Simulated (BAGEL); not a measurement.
# HF/cc-pVTZ (density fitting with qzvpp-jkfit) run of CH4S (methanethiol)

What is the vertical ionisation energy of CH4S (methanethiol) at HF/cc-pVTZ (density fitting with qzvpp-jkfit)? 

The results are computed with BAGEL 1.2.2.

**1. The structure to begin with**

CH4S: 6 atoms, total charge 0, spin state singlet. As SMILES, `CS`. The shape is that of a GFN2-xTB optimisation.

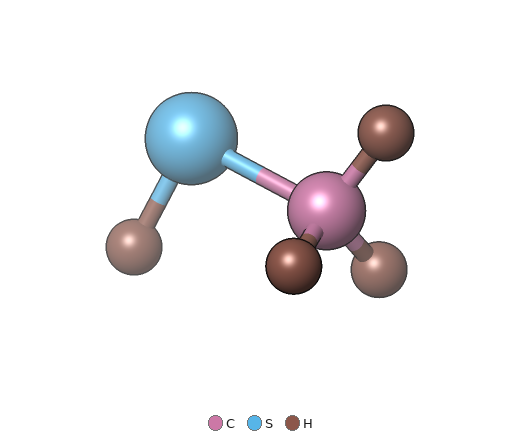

The structure, seen from a chosen angle (carbon pink, sulfur blue, hydrogen brown).

**2. A single-point energy at HF/cc-pVTZ (density fitting with qzvpp-jkfit)**

The input, job.json:

```json
{ "bagel": [

{
  "title": "molecule",
  "basis": "cc-pvtz.json",
  "df_basis": "qzvpp-jkfit",
  "angstrom": true,
  "geometry": [
    { "atom": "C", "xyz": [   -0.147600,   -0.292240,   -0.383640 ] },
    { "atom": "S", "xyz": [    0.566370,    0.045410,    1.257020 ] },
    { "atom": "H", "xyz": [   -1.177690,    0.050770,   -0.412920 ] },
    { "atom": "H", "xyz": [   -0.111630,   -1.368700,   -0.517730 ] },
    { "atom": "H", "xyz": [    0.446400,    0.196670,   -1.149940 ] },
    { "atom": "H", "xyz": [    0.424140,    1.368100,    1.207200 ] }
  ]
},
{
  "title": "hf"
},
{
  "title": "print",
  "file": "orbitals.molden",
  "orbitals": true
}

]}
```

The basis set cc-pVTZ is read from a file made from the Basis Set Exchange's data (not shown).

Started as:

```console
$ BAGEL_NUM_THREADS=1 BAGEL job.json > job.out
```

Log:

```text
* using 1 threads per process

  ===============================================================
  ===============================================================

  *** Geometry ***

  { "atom" : "C", "xyz" : [     -0.278924,     -0.552254,     -0.724975 ] },
  { "atom" : "S", "xyz" : [      1.070284,      0.085812,      2.375424 ] },
  { "atom" : "H", "xyz" : [     -2.225512,      0.095941,     -0.780306 ] },
  { "atom" : "H", "xyz" : [     -0.210950,     -2.586468,     -0.978368 ] },
  { "atom" : "H", "xyz" : [      0.843574,      0.371652,     -2.173072 ] },
  { "atom" : "H", "xyz" : [      0.801508,      2.585334,      2.281277 ] },

  Number of auxiliary basis functions:      275

  Since a DF basis is specified, we compute 2- and 3-index integrals:
    o Being stored without compression. Storage requirement is 0.032 GB

  Number of basis functions:      120
  Number of electrons      :       26

    * METHOD: MOLECULE                             0.11

  *** RHF ***

  === Nuclear Repulsion ===
    56.4144824538

      * DIIS with orbital gradients will be used.

  === RHF iteration (cc-pvtz.json) ===
      0       -437.66573623          0.01434901           0.03
      1       -437.74247157          0.00565443           0.04
      2       -437.75492863          0.00167670           0.04
      3       -437.75632310          0.00027882           0.04
      4       -437.75638316          0.00007373           0.04
      5       -437.75638833          0.00002149           0.04
      6       -437.75638873          0.00000564           0.04
      7       -437.75638876          0.00000165           0.04
      8       -437.75638876          0.00000052           0.04
      9       -437.75638876          0.00000017           0.04
     10       -437.75638876          0.00000005           0.04
     11       -437.75638876          0.00000002           0.04
     12       -437.75638876          0.00000000           0.04
    * SCF iteration converged.

    * Permanent dipole moment:
           (    0.275768,    -0.194868,     0.568884) a.u.

    * METHOD: HF                                   0.56

    * METHOD: PRINT                                0.02

  ===============================================================
```

Run time: 0.87 s. Hardware: 1 thread of Arm Neoverse V2, shared host; peak memory 0.095 GiB.

**3. The doublet cation at the same level**

The input, calc.json:

```json
{ "bagel" : [

{
  "title" : "molecule",
  "basis" : "cc-pvtz.json",
  "df_basis" : "qzvpp-jkfit",
  "angstrom" : true,
  "geometry" : [
    { "atom" : "C", "xyz" : [      -0.147600,      -0.292240,      -0.383640 ] },
    { "atom" : "S", "xyz" : [       0.566370,       0.045410,       1.257020 ] },
    { "atom" : "H", "xyz" : [      -1.177690,       0.050770,      -0.412920 ] },
    { "atom" : "H", "xyz" : [      -0.111630,      -1.368700,      -0.517730 ] },
    { "atom" : "H", "xyz" : [       0.446400,       0.196670,      -1.149940 ] },
    { "atom" : "H", "xyz" : [       0.424140,       1.368100,       1.207200 ] }
  ]
},

{ "title" : "uhf", "charge" : 1, "nopen" : 1 },

{ "title" : "print", "file" : "orbitals.molden", "orbitals" : true }

]}
```

The basis set cc-pVTZ is read from a file made from the Basis Set Exchange's data (not shown).

Started as:

```console
$ BAGEL_NUM_THREADS=1 BAGEL calc.json > calc.out
```

Log:

```text
* using 1 threads per process

  ===============================================================
  ===============================================================

  *** Geometry ***

  { "atom" : "C", "xyz" : [     -0.278924,     -0.552254,     -0.724975 ] },
  { "atom" : "S", "xyz" : [      1.070284,      0.085812,      2.375424 ] },
  { "atom" : "H", "xyz" : [     -2.225512,      0.095941,     -0.780306 ] },
  { "atom" : "H", "xyz" : [     -0.210950,     -2.586468,     -0.978368 ] },
  { "atom" : "H", "xyz" : [      0.843574,      0.371652,     -2.173072 ] },
  { "atom" : "H", "xyz" : [      0.801508,      2.585334,      2.281277 ] },

  Number of auxiliary basis functions:      275

  Since a DF basis is specified, we compute 2- and 3-index integrals:
    o Being stored without compression. Storage requirement is 0.032 GB

  Number of basis functions:      120
  Number of electrons      :       26

    * METHOD: MOLECULE                             0.11

  *** Open-shell HF ***

  === Nuclear Repulsion ===
    56.4144824538

      * DIIS with orbital gradients will be used.

  === UHF iteration (cc-pvtz.json) ===
      0       -437.35582105          0.02433563           0.07
      1       -437.43448079          0.00924067           0.07
      2       -437.44771976          0.00474649           0.07
      3       -437.45084180          0.00151426           0.07
      4       -437.45199801          0.00032282           0.07
      5       -437.45207456          0.00012116           0.07
      6       -437.45208957          0.00002218           0.07
      7       -437.45209088          0.00000704           0.07
      8       -437.45209135          0.00000213           0.07
      9       -437.45209150          0.00000095           0.07
     10       -437.45209157          0.00000050           0.07
     11       -437.45209161          0.00000023           0.07
     12       -437.45209161          0.00000011           0.07
     13       -437.45209161          0.00000005           0.07
     14       -437.45209161          0.00000002           0.07
     15       -437.45209161          0.00000001           0.07
    * SCF iteration converged.

    * S^2 (UHF) is 0.7663

    * Permanent dipole moment:
           (    0.100153,    -0.387560,     0.143478) a.u.

    * METHOD: UHF                                  1.24

    * METHOD: PRINT                                0.02

  ===============================================================
```

Wall time 1.5 s (1 thread of Arm Neoverse V2, shared host); peak memory 0.094 GiB.

**4. Outcome**

At HF/cc-pVTZ (density fitting with qzvpp-jkfit):

| quantity | value |
| --- | --- |
| singlet CH4S: total energy | -437.75639 Eh |
| singlet CH4S: dipole moment | 1.68 D |
| singlet CH4S: HOMO energy | -9.67 eV |
| singlet CH4S: LUMO energy | 3.39 eV |
| singlet CH4S: HOMO–LUMO gap | 13.06 eV |
| doublet cation: total energy | -437.45209 Eh |
| doublet cation: ⟨S²⟩ | 0.766 |
| vertical ionisation energy (to the doublet cation) | 8.280 eV |

In words: Removing an electron at fixed nuclei costs 8.28 eV (191 kcal/mol). −ε(HOMO) before ionisation, 9.67 eV, is 1.39 eV above this ionisation energy.
